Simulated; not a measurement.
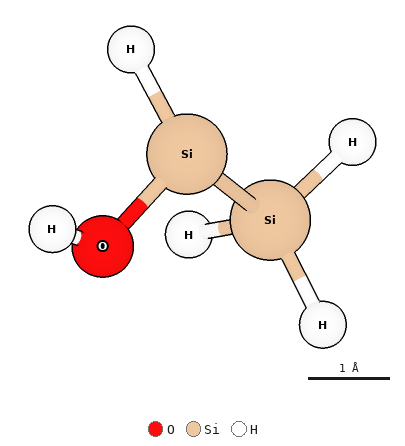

**Figure 1.** The input geometry (ball-and-stick view, seen at a tilt).

## Run report: Si2H5O, geometry relaxation

System: Si2H5O, multiplicity 2.
Method: B3LYP/def2-SVP, UKS.

Figures and captions count atoms from 1; the log counts them from 0 in places.

### Input
```yaml
crystal:
  periodic: [false, false, false]
  atoms:
    - {symbol: O, position_ang: [-0.392500, -0.610800, 1.768100]}
    - {symbol: Si, position_ang: [-0.831500, -0.160600, 0.257700]}
    - {symbol: Si, position_ang: [1.135000, 0.371100, -0.891700]}
    - {symbol: H, position_ang: [-1.050500, -1.005600, 2.343000]}
    - {symbol: H, position_ang: [-1.664600, -1.215400, -0.380600]}
    - {symbol: H, position_ang: [0.798700, 0.860600, -2.255200]}
    - {symbol: H, position_ang: [1.981700, -0.845200, -1.013900]}
    - {symbol: H, position_ang: [1.887800, 1.425600, -0.163800]}
basis:
  gaussian:
    orbitals: def2-SVP
hamiltonian:
  xc: {name: B3LYP}
relax: {}
magnetization:
  spin_polarized: true
  initial_magnetization: 1
```

Launched with:
```bash
dft run in.yaml --threads 1 --pin off --max-ram 3480MiB --events-out events.jsonl --progress --plain --runs-dir runs
```

### Log
```
The last accepted step is kept in runs//last_step.txt (removed where the run ends without a failure and the disk answers)
Functional definition: B3LYP
  name "B3LYP"
  parameter a0 = 0.2
  parameter ax = 0.72
  parameter ac = 0.81
  exchange = (1 - a0 - ax)*slater_x + ax*b88_x + a0*exact_x
  correlation = (1 - ac)*vwn_rpa_c + ac*lyp_c
762 factors; integrals over basis functions are off by at most 2.6e-4 eV
mean field evaluation 1: about -17873.2404 eV, gradient 3.5e1 eV
mean field evaluation 2: about -17859.5109 eV, gradient 6.8e1 eV
mean field evaluation 4: about -17877.5950 eV, gradient 1.1e0 eV
mean field evaluation 8: about -17877.6028 eV, gradient 1.9e-2 eV
mean field -17877.60281079 eV, -656.9897854221 hartree, gradient 3.4e-5 eV, S^2 0.751978; 0 other end points of the search recorded, 0 dependent functions left out
the calculation of the forces begins
reference -17877.60305858 eV, -656.9897945283 hartree; 21, 20 occupied and 54, 55 virtual orbitals, 762 factors
relax step   1: F+E_penalty+E_count = -17877.60281079 eV  Δ(F+E_penalty+E_count) = +0.000e0 eV  max|allowed force component| = 1.151e0 eV/Å  Δτ_max = 0.0000 Å  (25 SCF iters, accepted)
these checks for a lower state are left out or cut short: starts, cluster_reference, orbital_swaps, neighbouring_geometries, increment
762 factors; integrals over basis functions are off by at most 2.4e-4 eV
mean field evaluation 16: about -17877.5985 eV, gradient 2.4e0 eV
mean field -17877.63287910 eV, -656.9908904122 hartree, gradient 3.9e-5 eV, S^2 0.752046; 0 other end points of the search recorded, 0 dependent functions left out
the calculation of the forces begins
reference -17877.63312731 eV, -656.9908995335 hartree; 21, 20 occupied and 54, 55 virtual orbitals, 762 factors
relax step   2: F+E_penalty+E_count = -17877.63287910 eV  Δ(F+E_penalty+E_count) = -3.007e-2 eV  max|allowed force component| = 7.535e-1 eV/Å  Δτ_max = 0.0772 Å  (26 SCF iters, accepted)
these checks for a lower state are left out or cut short: starts, cluster_reference, orbital_swaps, neighbouring_geometries, increment
762 factors; integrals over basis functions are off by at most 2.7e-4 eV
mean field -17877.65142499 eV, -656.9915719611 hartree, gradient 1.6e-5 eV, S^2 0.752034; 0 other end points of the search recorded, 0 dependent functions left out
the calculation of the forces begins
reference -17877.65167401 eV, -656.9915811123 hartree; 21, 20 occupied and 54, 55 virtual orbitals, 762 factors
relax step   3: F+E_penalty+E_count = -17877.65142499 eV  Δ(F+E_penalty+E_count) = -1.855e-2 eV  max|allowed force component| = 1.654e-1 eV/Å  Δτ_max = 0.0435 Å  (25 SCF iters, accepted)
these checks for a lower state are left out or cut short: starts, cluster_reference, orbital_swaps, neighbouring_geometries, increment
762 factors; integrals over basis functions are off by at most 2.7e-4 eV
mean field -17877.65280615 eV, -656.9916227175 hartree, gradient 1.7e-5 eV, S^2 0.752033; 0 other end points of the search recorded, 0 dependent functions left out
the calculation of the forces begins
reference -17877.65305517 eV, -656.9916318690 hartree; 21, 20 occupied and 54, 55 virtual orbitals, 762 factors
relax step   4: F+E_penalty+E_count = -17877.65280615 eV  Δ(F+E_penalty+E_count) = -1.381e-3 eV  max|allowed force component| = 6.588e-2 eV/Å  Δτ_max = 0.0128 Å  (24 SCF iters, accepted)
these checks for a lower state are left out or cut short: starts, cluster_reference, orbital_swaps, neighbouring_geometries, increment
762 factors; integrals over basis functions are off by at most 2.6e-4 eV
mean field evaluation 32: about -17877.6534 eV, gradient 4.4e-3 eV
mean field -17877.65316907 eV, -656.9916360547 hartree, gradient 2.5e-5 eV, S^2 0.752021; 0 other end points of the search recorded, 0 dependent functions left out
the calculation of the forces begins
reference -17877.65341801 eV, -656.9916452032 hartree; 21, 20 occupied and 54, 55 virtual orbitals, 762 factors
relax step   5: F+E_penalty+E_count = -17877.65316907 eV  Δ(F+E_penalty+E_count) = -3.629e-4 eV  max|allowed force component| = 1.070e-1 eV/Å  Δτ_max = 0.0190 Å  (24 SCF iters, accepted)
these checks for a lower state are left out or cut short: starts, cluster_reference, orbital_swaps, neighbouring_geometries, increment
762 factors; integrals over basis functions are off by at most 2.6e-4 eV
mean field -17877.65368466 eV, -656.9916550024 hartree, gradient 1.7e-5 eV, S^2 0.752020; 0 other end points of the search recorded, 0 dependent functions left out
the calculation of the forces begins
reference -17877.65393360 eV, -656.9916641507 hartree; 21, 20 occupied and 54, 55 virtual orbitals, 762 factors
relax step   6: F+E_penalty+E_count = -17877.65368466 eV  Δ(F+E_penalty+E_count) = -5.156e-4 eV  max|allowed force component| = 5.244e-2 eV/Å  Δτ_max = 0.0108 Å  (24 SCF iters, accepted)
these checks for a lower state are left out or cut short: starts, cluster_reference, orbital_swaps, neighbouring_geometries, increment
762 factors; integrals over basis functions are off by at most 2.6e-4 eV
mean field -17877.65364654 eV, -656.9916536017 hartree, gradient 1.7e-5 eV, S^2 0.752026; 0 other end points of the search recorded, 0 dependent functions left out
the calculation of the forces begins
reference -17877.65389551 eV, -656.9916627510 hartree; 21, 20 occupied and 54, 55 virtual orbitals, 762 factors
relax step   7: F+E_penalty+E_count = -17877.65364654 eV  Δ(F+E_penalty+E_count) = +3.812e-5 eV  max|allowed force component| = 6.636e-2 eV/Å  Δτ_max = 0.0208 Å  (24 SCF iters, rejected (line search))
these checks for a lower state are left out or cut short: starts, cluster_reference, orbital_swaps, neighbouring_geometries, increment
762 factors; integrals over basis functions are off by at most 2.6e-4 eV
mean field -17877.65390680 eV, -656.9916631657 hartree, gradient 1.4e-5 eV, S^2 0.752027; 0 other end points of the search recorded, 0 dependent functions left out
the calculation of the forces begins
reference -17877.65415567 eV, -656.9916723117 hartree; 21, 20 occupied and 54, 55 virtual orbitals, 762 factors
relax step   8: F+E_penalty+E_count = -17877.65390680 eV  Δ(F+E_penalty+E_count) = -2.221e-4 eV  max|allowed force component| = 2.760e-2 eV/Å  Δτ_max = 0.0104 Å  (24 SCF iters, accepted)
these checks for a lower state are left out or cut short: starts, cluster_reference, orbital_swaps, neighbouring_geometries, increment
762 factors; integrals over basis functions are off by at most 2.6e-4 eV
mean field -17877.65403759 eV, -656.9916679724 hartree, gradient 1.6e-5 eV, S^2 0.752031; 0 other end points of the search recorded, 0 dependent functions left out
the calculation of the forces begins
reference -17877.65428647 eV, -656.9916771183 hartree; 21, 20 occupied and 54, 55 virtual orbitals, 762 factors
relax step   9: F+E_penalty+E_count = -17877.65403759 eV  Δ(F+E_penalty+E_count) = -1.308e-4 eV  max|allowed force component| = 1.472e-2 eV/Å  Δτ_max = 0.0148 Å  (24 SCF iters, accepted)
these checks for a lower state are left out or cut short: starts, cluster_reference, orbital_swaps, neighbouring_geometries, increment
762 factors; integrals over basis functions are off by at most 2.5e-4 eV
mean field -17877.65364640 eV, -656.9916535961 hartree, gradient 1.8e-5 eV, S^2 0.752041; 0 other end points of the search recorded, 0 dependent functions left out
the calculation of the forces begins
reference -17877.65389535 eV, -656.9916627451 hartree; 21, 20 occupied and 54, 55 virtual orbitals, 762 factors
relax step  10: F+E_penalty+E_count = -17877.65364640 eV  Δ(F+E_penalty+E_count) = +3.912e-4 eV  max|allowed force component| = 4.008e-2 eV/Å  Δτ_max = 0.0120 Å  (24 SCF iters, rejected (line search))
these checks for a lower state are left out or cut short: starts, cluster_reference, orbital_swaps, neighbouring_geometries, increment
762 factors; integrals over basis functions are off by at most 2.5e-4 eV
mean field evaluation 64: about -17877.6541 eV, gradient 2.2e-4 eV
mean field -17877.65408596 eV, -656.9916697499 hartree, gradient 1.1e-5 eV, S^2 0.752034; 0 other end points of the search recorded, 0 dependent functions left out
the calculation of the forces begins
reference -17877.65433485 eV, -656.9916788963 hartree; 21, 20 occupied and 54, 55 virtual orbitals, 762 factors
relax step  11: F+E_penalty+E_count = -17877.65408596 eV  Δ(F+E_penalty+E_count) = -4.837e-5 eV  max|allowed force component| = 3.234e-3 eV/Å  Δτ_max = 0.0056 Å  (23 SCF iters, accepted)
```

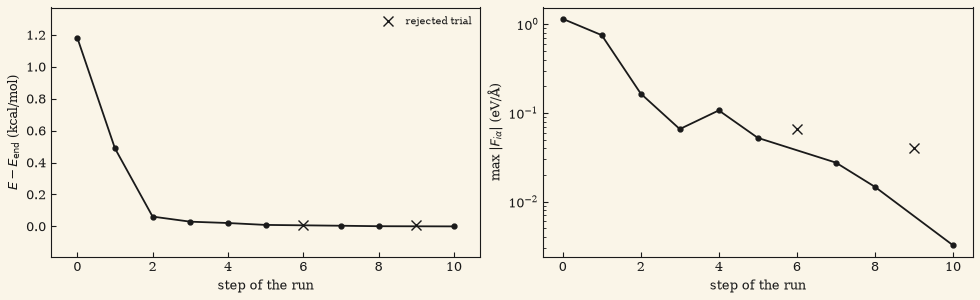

**Figure 2.** Progress of the relaxation, step by step (the first geometry is step 0 here and step 1 in the log).

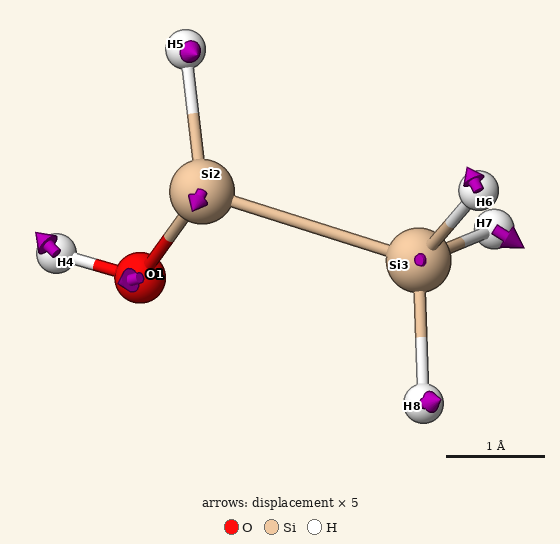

**Figure 3.** The starting structure with the displacements as pink arrows, magnified 5 times (ball-and-stick view, seen at a tilt). The two geometries are laid on each other by the best rigid fit. H7 moves most after the best rigid fit: 0.074 Å. Largest moves by element: H 0.074 Å, O 0.067 Å, Si 0.052 Å. Among the contacts that change: O1–Si2 1.636 → 1.682 Å, Si2–H5 1.488 → 1.508 Å, Si2–Si3 2.339 → 2.354 Å, Si3–H7 1.487 → 1.496 Å. Among the angles that change: Si2–Si3–H7 109.5° → 113.2°, Si3–Si2–H5 114.9° → 111.6°, Si2–Si3–H6 109.6° → 107.5°. The energy falls by 1.18 kcal/mol in 10 geometry steps. The largest force component goes from 1.2 to 0.0032 eV/Å. The line search rejected the trial steps at points 6, 9 (counted from 0) and went back. (Atoms are counted from 1 in the order of the input.)

```
762 factors; integrals over basis functions are off by at most 2.5e-4 eV
mean field -17877.65408596 eV, -656.9916697499 hartree, gradient 1.1e-5 eV, S^2 0.752034; 1 other end points of the search recorded, 0 dependent functions left out
the calculation of the forces begins
reference -17877.65433485 eV, -656.9916788963 hartree; 21, 20 occupied and 54, 55 virtual orbitals, 762 factors
Total energy: -17877.65433485 eV, -656.9916788963 hartree
Atom 0 at    -0.405326    -0.638373     1.827873 Å, force     0.000016     0.000987     0.000354 eV/Å
Atom 1 at    -0.832074    -0.117630     0.286046 Å, force    -0.000167    -0.003234     0.000617 eV/Å
Atom 2 at     1.148970     0.355716    -0.894196 Å, force     0.002241     0.001203    -0.000082 eV/Å
Atom 3 at    -1.098867    -1.051649     2.357701 Å, force     0.001114     0.000051    -0.001174 eV/Å
Atom 4 at    -1.658279    -1.168043    -0.413373 Å, force    -0.002166     0.000723    -0.000285 eV/Å
Atom 5 at     0.759501     0.817849    -2.260546 Å, force     0.000025    -0.000386    -0.000369 eV/Å
Atom 6 at     2.052853    -0.828928    -1.028838 Å, force    -0.001188    -0.000094     0.000818 eV/Å
Atom 7 at     1.897321     1.450758    -0.211068 Å, force     0.000126     0.000750     0.000121 eV/Å
Dipole moment:    -0.256821    -0.110871     0.110106 e Å
```

### Trajectory as extended XYZ (Å, eV, eV/Å), 11 frames, from step=1 to step=11
```
8
Properties=species:S:1:pos:R:3:forces:R:3 step=1 energy=-17877.60281
O    -0.3925   -0.6108    1.7681    0.5780  -0.2935   1.1509
Si   -0.8315   -0.1606    0.2577   -0.4183   0.7858  -1.0076
Si    1.1350    0.3711   -0.8917   -0.0706  -0.1379  -0.0270
H    -1.0505   -1.0056    2.3430   -0.1910  -0.1322   0.2050
H    -1.6646   -1.2154   -0.3806   -0.1108  -0.2517  -0.2245
H     0.7987    0.8606   -2.2552   -0.0317   0.0429  -0.0929
H     1.9817   -0.8452   -1.0139    0.2074  -0.0777  -0.0590
H     1.8878    1.4256   -0.1638    0.0370   0.0644   0.0552
8
Properties=species:S:1:pos:R:3:forces:R:3 step=2 energy=-17877.63288
O    -0.4043   -0.6050    1.7976    0.2009  -0.1715   0.7002
Si   -0.8594   -0.1001    0.2876   -0.0412   0.0594  -0.7535
Si    1.1277    0.3363   -0.8976    0.0665   0.1239   0.0534
H    -1.0553   -1.0383    2.3615   -0.0425  -0.0209   0.0231
H    -1.6340   -1.1821   -0.4156   -0.1514  -0.0269   0.0032
H     0.7812    0.8330   -2.2608   -0.0315   0.0169  -0.0333
H     2.0512   -0.8332   -1.0453   -0.0739  -0.0333   0.0342
H     1.8569    1.4092   -0.1639    0.0731   0.0524  -0.0273
8
Properties=species:S:1:pos:R:3:forces:R:3 step=3 energy=-17877.65143
O    -0.4191   -0.6065    1.8247    0.1233  -0.0389   0.1355
Si   -0.8420   -0.1307    0.2748   -0.0915   0.0392  -0.1654
Si    1.1422    0.3538   -0.9038    0.0435  -0.0139   0.0565
H    -1.0809   -1.0382    2.3784   -0.0435   0.0052  -0.0426
H    -1.6556   -1.2033   -0.4098    0.0228   0.0144   0.0204
H     0.7844    0.8535   -2.2655   -0.0320  -0.0132   0.0123
H     2.0425   -0.8336   -1.0518   -0.0141   0.0102  -0.0056
H     1.8926    1.4247   -0.1834   -0.0084  -0.0031  -0.0110
8
Properties=species:S:1:pos:R:3:forces:R:3 step=4 energy=-17877.65281
O    -0.4105   -0.6117    1.8168    0.0659  -0.0121   0.0654
Si   -0.8458   -0.1285    0.2684   -0.0308   0.0013  -0.0333
Si    1.1436    0.3532   -0.8976    0.0132  -0.0016   0.0127
H    -1.0758   -1.0318    2.3756   -0.0362   0.0052  -0.0397
H    -1.6588   -1.2019   -0.4138    0.0130   0.0107   0.0052
H     0.7756    0.8481   -2.2582   -0.0048  -0.0053  -0.0007
H     2.0422   -0.8346   -1.0461   -0.0096   0.0056  -0.0023
H     1.8936    1.4269   -0.1815   -0.0106  -0.0039  -0.0073
8
Properties=species:S:1:pos:R:3:forces:R:3 step=5 energy=-17877.65317
O    -0.4035   -0.6291    1.8139    0.1070   0.0245   0.0237
Si   -0.8437   -0.1280    0.2726   -0.0135   0.0078  -0.0474
Si    1.1438    0.3537   -0.8957    0.0070  -0.0022   0.0068
H    -1.0788   -1.0265    2.3747   -0.0855  -0.0369   0.0235
H    -1.6625   -1.1910   -0.4174    0.0030   0.0053   0.0010
H     0.7733    0.8391   -2.2589   -0.0055  -0.0010  -0.0036
H     2.0451   -0.8325   -1.0391   -0.0076   0.0044   0.0011
H     1.8903    1.4340   -0.1866   -0.0047  -0.0021  -0.0052
8
Properties=species:S:1:pos:R:3:forces:R:3 step=6 energy=-17877.65369
O    -0.4013   -0.6388    1.8179    0.0524   0.0276  -0.0174
Si   -0.8385   -0.1261    0.2767   -0.0004  -0.0090   0.0104
Si    1.1462    0.3543   -0.8948   -0.0037  -0.0005  -0.0032
H    -1.0871   -1.0290    2.3725   -0.0500  -0.0225   0.0082
H    -1.6613   -1.1814   -0.4197   -0.0001   0.0027   0.0020
H     0.7675    0.8310   -2.2592   -0.0008  -0.0004   0.0012
H     2.0479   -0.8314   -1.0359   -0.0004   0.0043   0.0029
H     1.8907    1.4411   -0.1941    0.0028  -0.0021  -0.0041
8
Properties=species:S:1:pos:R:3:forces:R:3 step=7 energy=-17877.65365 accepted=F
O    -0.4103   -0.6404    1.8314    0.0664   0.0195  -0.0370
Si   -0.8296   -0.1283    0.2851   -0.0143   0.0357  -0.0104
Si    1.1504    0.3563   -0.8978   -0.0033  -0.0218   0.0289
H    -1.1044   -1.0399    2.3689   -0.0448  -0.0221   0.0154
H    -1.6595   -1.1757   -0.4142    0.0107  -0.0076   0.0022
H     0.7635    0.8278   -2.2614   -0.0135  -0.0028   0.0007
H     2.0548   -0.8270   -1.0404    0.0038   0.0006  -0.0020
H     1.8992    1.4470   -0.2079   -0.0050  -0.0014   0.0023
8
Properties=species:S:1:pos:R:3:forces:R:3 step=8 energy=-17877.65391
O    -0.4022   -0.6393    1.8214    0.0276   0.0132  -0.0019
Si   -0.8343   -0.1240    0.2796   -0.0231  -0.0084   0.0154
Si    1.1466    0.3540   -0.8943    0.0172   0.0041  -0.0117
H    -1.0927   -1.0357    2.3669   -0.0230  -0.0106  -0.0005
H    -1.6611   -1.1763   -0.4164    0.0013   0.0021  -0.0013
H     0.7646    0.8266   -2.2589   -0.0048  -0.0002  -0.0043
H     2.0510   -0.8293   -1.0343    0.0014  -0.0044   0.0015
H     1.8922    1.4437   -0.2002    0.0034   0.0043   0.0028
8
Properties=species:S:1:pos:R:3:forces:R:3 step=9 energy=-17877.65404
O    -0.4048   -0.6386    1.8278   -0.0076  -0.0110   0.0132
Si   -0.8301   -0.1204    0.2851   -0.0147   0.0077  -0.0042
Si    1.1490    0.3558   -0.8949    0.0022  -0.0060   0.0067
H    -1.0999   -1.0466    2.3601    0.0116   0.0057  -0.0102
H    -1.6564   -1.1696   -0.4158   -0.0013  -0.0035   0.0034
H     0.7576    0.8197   -2.2599    0.0034   0.0027  -0.0015
H     2.0521   -0.8291   -1.0312    0.0035  -0.0001  -0.0027
H     1.8967    1.4485   -0.2077    0.0030   0.0046  -0.0047
8
Properties=species:S:1:pos:R:3:forces:R:3 step=10 energy=-17877.65365 accepted=F
O    -0.4033   -0.6430    1.8230   -0.0123   0.0153   0.0156
Si   -0.8363   -0.1123    0.2863    0.0333  -0.0367   0.0108
Si    1.1495    0.3551   -0.8897    0.0097   0.0234  -0.0401
H    -1.0978   -1.0549    2.3525    0.0019  -0.0051   0.0086
H    -1.6632   -1.1650   -0.4095   -0.0049   0.0160  -0.0152
H     0.7572    0.8115   -2.2578    0.0069  -0.0012   0.0029
H     2.0574   -0.8273   -1.0246   -0.0179   0.0013   0.0126
H     1.9006    1.4556   -0.2165   -0.0165  -0.0130   0.0047
8
Properties=species:S:1:pos:R:3:forces:R:3 step=11 energy=-17877.65409
O    -0.4053   -0.6384    1.8279    0.0000   0.0010   0.0004
Si   -0.8321   -0.1176    0.2860   -0.0002  -0.0032   0.0006
Si    1.1490    0.3557   -0.8942    0.0022   0.0012  -0.0001
H    -1.0989   -1.0516    2.3577    0.0011   0.0001  -0.0012
H    -1.6583   -1.1680   -0.4134   -0.0022   0.0007  -0.0003
H     0.7595    0.8178   -2.2605    0.0000  -0.0004  -0.0004
H     2.0529   -0.8289   -1.0288   -0.0012  -0.0001   0.0008
H     1.8973    1.4508   -0.2111    0.0001   0.0008   0.0001
```

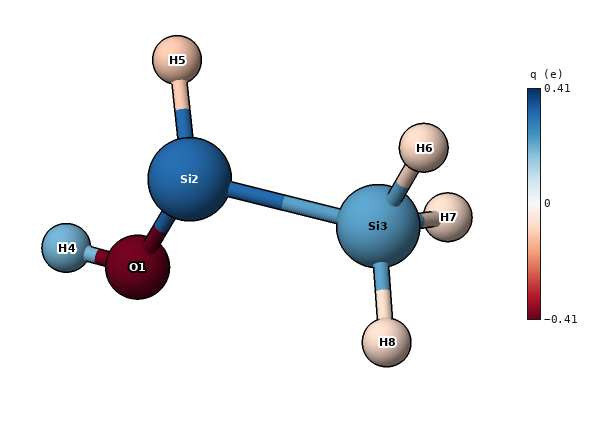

**Figure 4.** Mulliken charges, as the colour of each atom (ball-and-stick view, seen at a tilt; atoms are numbered from 1 in the order of the input). By element: O −0.39, Si +0.22 to +0.32 and H −0.11 to +0.19 e.

### Summary

- outcome: converged
- total energy: −656.991679 hartree
- basis functions: 75
- largest force: 0.003 eV/Å
- ⟨S²⟩: 0.752
- SCF solution under orbital rotations: stable
- dipole moment: 1.44 D
- hardware: 1 thread of Arm Neoverse V1, 24 GiB of memory available, shared host
- wall time: 40 s
- peak memory: 0.19 GiB
